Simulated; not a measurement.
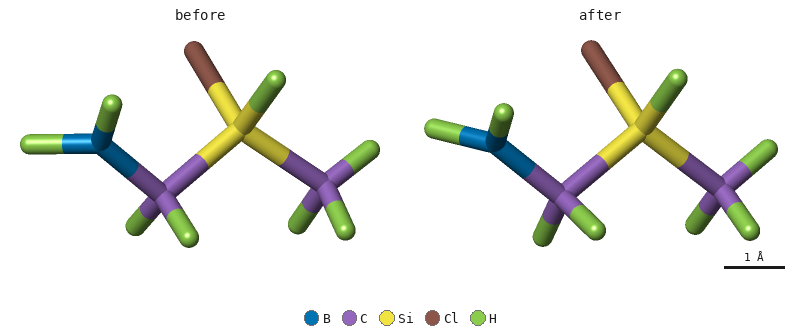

The structure of C2H8BClSi (coarse preliminary run) before (left) and after (right) a relaxation, at one scale.

A stick model, seen at a tilt.

The start comes from a force field.

Method: RKS PBE-D4/def2-SVP.

The input:
```yaml
crystal:
  periodic: [false, false, false]
  atoms:
    - {symbol: B, position_ang: [-0.736300, 1.924200, 0.951400]}
    - {symbol: C, position_ang: [-0.891200, 0.442800, 0.506100]}
    - {symbol: Si, position_ang: [0.668800, -0.092300, -0.330100]}
    - {symbol: C, position_ang: [0.675200, -1.903700, -0.718200]}
    - {symbol: Cl, position_ang: [0.992300, 0.978300, -2.105900]}
    - {symbol: H, position_ang: [0.038400, 2.328300, 1.713200]}
    - {symbol: H, position_ang: [-1.512200, 2.765100, 0.500200]}
    - {symbol: H, position_ang: [-1.691600, 0.332100, -0.209600]}
    - {symbol: H, position_ang: [-1.061700, -0.162300, 1.448200]}
    - {symbol: H, position_ang: [1.835100, 0.141700, 0.617000]}
    - {symbol: H, position_ang: [1.533500, -2.238100, -1.180500]}
    - {symbol: H, position_ang: [-0.232500, -2.088000, -1.383600]}
    - {symbol: H, position_ang: [0.402700, -2.462900, 0.206400]}
basis:
  gaussian: {orbitals: def2-SVP}
hamiltonian: {xc: pbe, dispersion: d4}
relax: {f_tol: 0.03, max_steps: 200}
```

Command:
```bash
dft run in.yaml --threads 4 --pin off --events-out ev --progress --plain --max-ram 10444MiB
```

**Describe what moved and what it gained.**

The atom that moves furthest after the best rigid fit is H7 (0.40 Å). By element the largest moves are H 0.40 Å, Cl 0.14 Å, C 0.11 Å, B 0.10 Å, Si 0.07 Å. Near-neighbour distances that change, for instance: C4–H11 1.031 → 1.108 Å, B1–H6 1.159 → 1.220 Å, C2–Si3 1.849 → 1.901 Å, C4–H12 1.140 → 1.109 Å. Bond angles that change, for instance: Si3–C2–H9 110.4° → 101.1°, B1–C2–H9 106.6° → 113.5°, H12–C4–H13 102.0° → 108.5°. Among other motions, groups turn about B1–C2 by about 20°. Over 6 accepted moves (7 points after the start) the energy falls by 39.3 kJ/mol. Largest force component: 4.1 eV/Å at the start, 0.021 eV/Å at the end. The line search rejected the trial step at point 4 of the run, counted from 0.

The run behind this (13 atoms in its input) needed 13 s on 4 threads of Arm Neoverse V1. The host was shared, and the program was a development build.
